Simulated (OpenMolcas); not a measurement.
# HF/cc-pCVDZ run of LiF (SMILES [Li][F])

Aim: the energy change on altering one bond length of LiF at HF/cc-pCVDZ, from 2 runs. 

The results are computed with OpenMolcas 26.06.

**1. The molecule**

LiF: 2 atoms, total charge 0, spin state singlet. SMILES: `[Li][F]`. Geometry: relaxed at PBE0-D4/def2-TZVP.

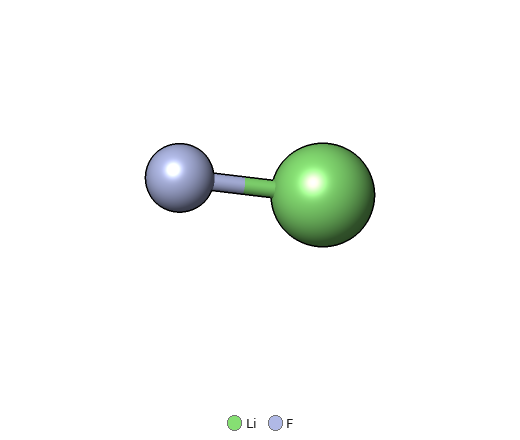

Viewed from a chosen angle; lithium green, fluorine light blue.

**2. Energy and gradient at HF/cc-pCVDZ**

Contents of coord.xyz:

```xyz
2

Li    -0.664430     0.218370    -0.344950
F      0.664430    -0.218370     0.344950
```

Contents of job.inp:

```
&GATEWAY
  BasLib = $CurrDir
  Coord = coord.xyz
  Basis = cc-pCVDZ
  Group = NoSym

&SEWARD

&SCF
  PrOrbitals = 0

&ALASKA
```

The basis set cc-pCVDZ is read from a file made from the Basis Set Exchange's data (not shown).

On the command line:

```
$ export MOLCAS_MEM=1860
$ pymolcas job.inp > job.log
```

The program printed, cut to the lines that bear on the results:

```text
--- Start Module: gateway ---
[...]
--- Stop Module: gateway /rc=_RC_ALL_IS_WELL_ ---
[...]
      Basis functions           36
[...]
--- Start Module: scf ---
[...]
       Convergence after   9 Iterations
[...]
::    Total SCF energy                               -106.9467345961
[...]
      Total spin, S                                     0.0000000000
[...]
      Total electronic charge=   12.000000
      Total            charge=   -0.000000
[...]
      Dipole Moment (debye):
      Origin of the operator (angstrom)=    0.3060   -0.1006    0.1589
                   X= -5.4945E+00               Y=  1.8058E+00               Z= -2.8526E+00           Total=  6.4488E+00
      Quadrupole Moment (debye*angstrom):
[...]
--- Stop Module: scf /rc=_RC_ALL_IS_WELL_ ---
--- Start Module: alaska ---
[...]
 *              Molecular gradients               *
 **************************************************
  Irreducible representation: a
 ------------------------------------------------------------------------------------------
                              X                       Y                       Z
 ------------------------------------------------------------------------------------------
  LI1               1.92688294629972E-03   -6.33284814033241E-04    1.00037366212535E-03
  F2               -1.92688294630061E-03    6.33284814033019E-04   -1.00037366212491E-03
 ------------------------------------------------------------------------------------------
--- Stop Module: alaska /rc=_RC_ALL_IS_WELL_ ---
[...]
```

Run time: 2 s. Hardware: 1 thread of Arm Neoverse V1, shared host; peak memory 0.37 GiB.

**3. The distorted shape, same level**

Contents of coord.xyz:

```xyz
2

Li    -1.328855     0.436738    -0.689897
F      0.664430    -0.218370     0.344950
```

Contents of job.inp:

```
* FLi Hartree-Fock

&GATEWAY
  BasLib=$CurrDir
  Coord=coord.xyz
  Basis=cc-pCVDZ
  Group=NoSym

&SEWARD

&SCF
  PrOrbitals=0

&ALASKA
```

The basis set cc-pCVDZ is read from a file made from the Basis Set Exchange's data (not shown).

On the command line:

```
$ export MOLCAS_MEM=1860
$ pymolcas job.inp > job.log
```

The program printed, cut to the lines that bear on the results:

```text
--- Start Module: gateway ---
[...]
--- Stop Module: gateway /rc=_RC_ALL_IS_WELL_ ---
[...]
      Basis functions           36
[...]
--- Start Module: scf ---
[...]
       Convergence after  10 Iterations
[...]
::    Total SCF energy                               -106.8771666415
[...]
      Total spin, S                                     0.0000000000
[...]
      Total electronic charge=   12.000000
      Total            charge=   -0.000000
[...]
      Dipole Moment (debye):
      Origin of the operator (angstrom)=    0.1268   -0.0417    0.0659
                   X= -8.2062E+00               Y=  2.6970E+00               Z= -4.2604E+00           Total=  9.6316E+00
      Quadrupole Moment (debye*angstrom):
[...]
--- Stop Module: scf /rc=_RC_ALL_IS_WELL_ ---
--- Start Module: alaska ---
[...]
 *              Molecular gradients               *
 **************************************************
  Irreducible representation: a
 ------------------------------------------------------------------------------------------
                              X                       Y                       Z
 ------------------------------------------------------------------------------------------
  LI1              -4.80008755383423E-02    1.57758461896657E-02   -2.49204514398212E-02
  F2                4.80008755383423E-02   -1.57758461896660E-02    2.49204514398219E-02
 ------------------------------------------------------------------------------------------
--- Stop Module: alaska /rc=_RC_ALL_IS_WELL_ ---
[...]
```

Run time: 2 s. Hardware: 1 thread of Arm Neoverse V1, shared host; peak memory 0.37 GiB.

**4. Outcome**

At HF/cc-pCVDZ:

| quantity | value |
| --- | --- |
| first shape: total energy | -106.94673 Eh |
| first shape: dipole moment | 6.45 D |
| first shape: HOMO energy | -12.67 eV |
| first shape: LUMO energy | -0.11 eV |
| first shape: HOMO–LUMO gap | 12.56 eV |
| first shape: largest force on an atom | 0.116 eV/Å |
| distorted shape: total energy | -106.87717 Eh |
| distorted shape: dipole moment | 9.63 D |
| distorted shape: HOMO energy | -10.37 eV |
| distorted shape: LUMO energy | -0.72 eV |
| distorted shape: HOMO–LUMO gap | 9.65 eV |
| distorted shape: largest force on an atom | 2.897 eV/Å |
| energy change with the Li1–F2 bond stretched from 1.560 to 2.339 Å | 1.893 eV |

**Reading.** With the Li1–F2 bond stretched from 1.560 to 2.339 Å the energy rises by 1.89 eV (183 kJ/mol). The first shape isn't relaxed at this level, so the change isn't measured from a minimum.
